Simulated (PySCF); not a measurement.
# [CHO2]− (formate(1-)): MP2/STO-3G

Aim: the vertical singlet–triplet gap of [CHO2]− (formate(1-)) at MP2/STO-3G, from 2 runs. Input form: a Python script.

The results are computed with PySCF 2.14.0.

5 further runs of the same task are left out: 5 set aside as unsound or not needed.

## (1) The structure to begin with

The species is [CHO2]− (4 atoms), meant as a singlet with charge -1. SMILES: `O=C[O-]`. Geometry: relaxed at GFN2-xTB.

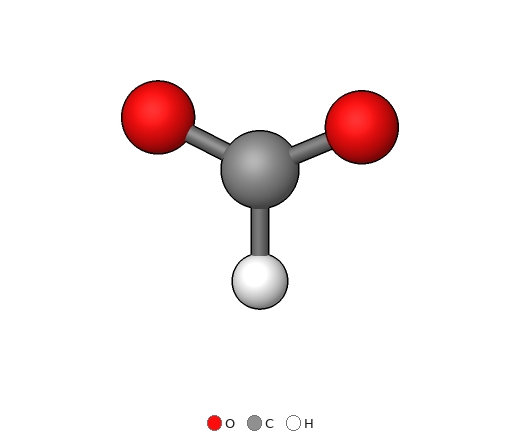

Viewed from a chosen angle; oxygen red, carbon grey, hydrogen white.

## (2) A single-point energy at MP2/STO-3G

Contents of input.py:

```python
# formate(1-)
from pyscf import gto, scf, mp

mol = gto.M(
    atom='''
O   -1.175990   0.014290   0.420220
C   -0.016140  -0.039450   0.015480
O    0.782030  -0.972240  -0.052910
H    0.410090   0.997400  -0.382790
''',
    max_memory=1860,
    basis='sto-3g',
    verbose=3,
    charge=-1,
)

myscf = scf.RHF(mol)
myscf.conv_tol = 1e-10
myscf.kernel()
if not myscf.converged:
    myscf = myscf.newton().run(myscf.mo_coeff, myscf.mo_occ)

pt = mp.MP2(myscf, frozen=3).run()
e_tot = pt.e_tot
print(f'total energy: {e_tot:.8f} hartree')
```

Run with:

```bash
$ OMP_NUM_THREADS=1 python input.py
```

The log of the run:

```text
converged SCF energy = -185.451462857489
E(RMP2) = -185.598213172405  E_corr = -0.146750314915845
E(SCS-RMP2) = -185.598726266248  E_corr = -0.147263408759486
total energy: -185.59821317 hartree
```

It took 0.83 s on 1 thread of Arm Neoverse V1, shared host; peak memory 0.12 GiB.

## (3) The triplet at the same level

Contents of run.py:

```python
from pyscf import gto, mp

system = gto.Mole()
system.atom = [
    ('O', (-1.175990, 0.014290, 0.420220)),
    ('C', (-0.016140, -0.039450, 0.015480)),
    ('O', (0.782030, -0.972240, -0.052910)),
    ('H', (0.410090, 0.997400, -0.382790)),
]
system.spin = 2
system.max_memory = 1860
system.verbose = 3
system.basis = 'sto-3g'
system.charge = -1
system.build()

mf = system.UHF()
mf.conv_tol = 1e-10
mf.kernel()
if not mf.converged:
    mf = mf.newton().run(mf.mo_coeff, mf.mo_occ)

pt = mp.MP2(mf, frozen=3).run()
energy = pt.e_tot
print('E = %.10f Eh' % energy)
```

Run with:

```bash
$ OMP_NUM_THREADS=1 python run.py
```

The log of the run:

```text
WARN: HOMO 0.183870645778349 >= LUMO -0.268296895550758

converged SCF energy = -185.241032729599  <S^2> = 2.0173052  2S+1 = 3.0115147
E(UMP2) = -185.356814169032  E_corr = -0.115781439433144
E(SCS-UMP2) = -185.344382297764  E_corr = -0.103349568165348
E = -185.3568141690 Eh
```

It took 0.87 s on 1 thread of Arm Neoverse V1, shared host; peak memory 0.12 GiB.

## (4) What came out

At MP2/STO-3G, 3 core orbitals frozen:

```
                                                           quantity          value
                                              singlet: total energy  -185.59821 Eh
                       singlet: HOMO energy (Hartree–Fock orbitals)        2.13 eV
                       singlet: LUMO energy (Hartree–Fock orbitals)       18.99 eV
     singlet: HOMO–LUMO gap (to an unbound level, set by the basis)       16.85 eV
               singlet: correlation energy (3 core orbitals frozen)     -146.8 mEh
                                              triplet: total energy  -185.35681 Eh
triplet: HOMO energy (Hartree–Fock orbitals) (highest over α and β)        6.95 eV
 triplet: LUMO energy (Hartree–Fock orbitals) (lowest over α and β)       13.22 eV
               triplet: correlation energy (3 core orbitals frozen)     -115.8 mEh
                         triplet: ⟨S²⟩ of the reference determinant          2.017
                   vertical energy of the triplet above the singlet       6.569 eV
```

At this shape the triplet lies 6.57 eV (151 kcal/mol) above the singlet. For an anion a state so high probably lies above electron detachment. In a minimal basis such a difference can be off by several eV, whatever the method. Mulliken charges (singlet) of the mean-field density run from -0.52 on O1 to +0.20 on C2; they depend strongly on the basis. The HOMO (singlet) lies at positive energy, 2.13 eV: the electron is unbound at this level or held by a compact basis; values depend on the basis. Mulliken charges (triplet) of the mean-field density run from -0.46 on O1 to -0.04 on H4; they depend strongly on the basis. The HOMO (triplet) lies at positive energy, 6.95 eV: the electron is unbound at this level or held by a compact basis; values depend on the basis.
